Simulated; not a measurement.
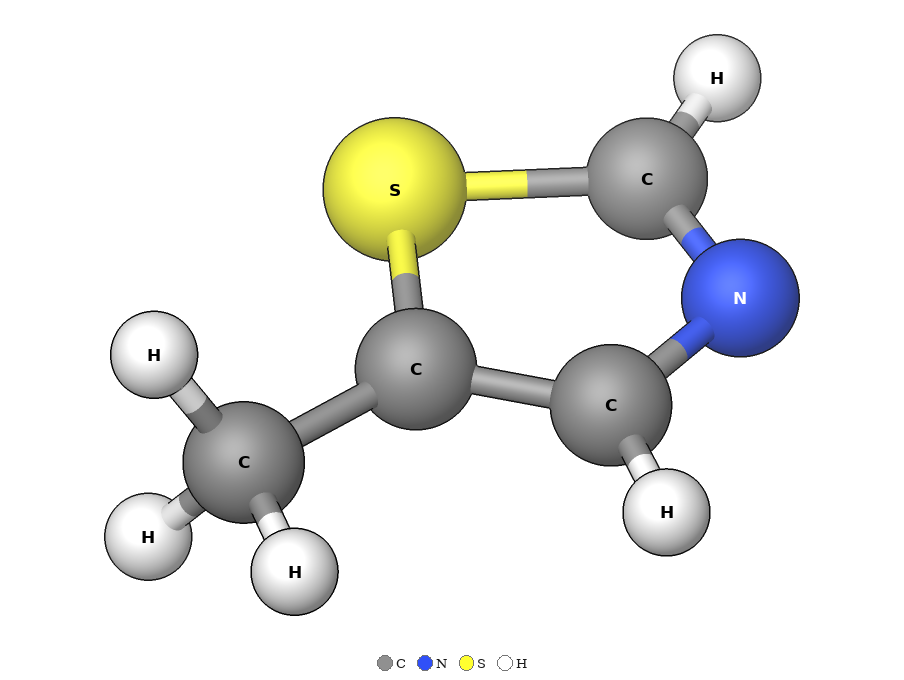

The picture shows the input geometry.

Input:

```yaml
crystal:
  periodic: [false, false, false]
  atoms:
    - {symbol: C, position_ang: [-0.162393, -0.401491, 1.717924]}
    - {symbol: C, position_ang: [-0.105084, -0.039389, 0.276641]}
    - {symbol: C, position_ang: [0.944566, -0.149318, -0.585912]}
    - {symbol: N, position_ang: [0.729981, 0.258999, -1.869409]}
    - {symbol: C, position_ang: [-0.483366, 0.685809, -2.008248]}
    - {symbol: S, position_ang: [-1.439606, 0.617189, -0.582079]}
    - {symbol: H, position_ang: [0.804309, -0.797521, 2.033025]}
    - {symbol: H, position_ang: [-0.919535, -1.164530, 1.915256]}
    - {symbol: H, position_ang: [-0.392754, 0.463373, 2.345157]}
    - {symbol: H, position_ang: [1.916888, -0.535871, -0.306357]}
    - {symbol: H, position_ang: [-0.893007, 1.062741, -2.936011]}
basis:
  gaussian: {orbitals: def2-SVP}
hamiltonian: {xc: {name: r2SCAN}, dispersion: d3bj}
md: {timestep: 1 fs, n_steps: 20, ensemble: nve, temperature: 1500, initial_velocities: maxwell_boltzmann, seed: 367}
```

It was started with:

```sh
dft run in.yaml --threads 2 --pin off --events-out ev --progress --plain --max-ram 22528MiB --backend cpu
```

Output (its end):

```
mean field -16541.90650673 eV, -607.9038516154 hartree, gradient 2.0e-5 eV, S^2 0.000000; 1 other end points of the search recorded, 0 dependent functions left out
the calculation of the forces begins
reference -16541.90651565 eV, -607.9038519432 hartree; 26, 26 occupied and 87, 87 virtual orbitals, 1299 factors
md step    20: t =    20.00 fs  T =   624.2 K  F+E_penalty+E_count = -16541.98582940 eV  E_kin = 0.726198 eV  conserved = -16541.25963140 eV  (34 SCF iters, 3 dispersion substeps)
Total energy: -16541.98583832 eV, -607.9067669976 hartree
Atom 0 at    -0.186523    -0.407411     1.747445 Å, force    -1.867800    -1.576522    -2.106619 eV/Å
Atom 1 at    -0.075907     0.073257     0.287686 Å, force     0.865600    -1.848058     0.187685 eV/Å
Atom 2 at     0.981589    -0.155190    -0.663880 Å, force    -0.011233    -0.834381     3.561784 eV/Å
Atom 3 at     0.751389     0.164940    -1.925973 Å, force    -0.847709     1.919962    -0.608401 eV/Å
Atom 4 at    -0.390123     0.783354    -2.071044 Å, force    -0.320153    -1.885549     1.287965 eV/Å
Atom 5 at    -1.501357     0.592216    -0.525356 Å, force     1.688446     1.242496    -1.988640 eV/Å
Atom 6 at     0.690075    -0.668511     2.219683 Å, force     3.045107    -0.571454     0.615554 eV/Å
Atom 7 at    -0.809914    -1.341316     1.952788 Å, force     0.392471     0.614571    -1.081883 eV/Å
Atom 8 at    -0.628311     0.213656     2.461849 Å, force    -1.055285     2.188106     0.870435 eV/Å
Atom 9 at     1.979113    -0.578000    -0.365211 Å, force    -0.875606     0.315731    -0.155184 eV/Å
Atom 10 at    -0.660867     1.139632    -3.042212 Å, force    -1.013838     0.435097    -0.582696 eV/Å
Dipole moment:    -0.135246    -0.054408     0.327912 e Å
```

The run converged.

Time and hardware: the run behind this (11 atoms in its input) needed 60 s (wall time) on 2 threads of AMD EPYC 7R13. The host was shared with other jobs. The program was a development build.
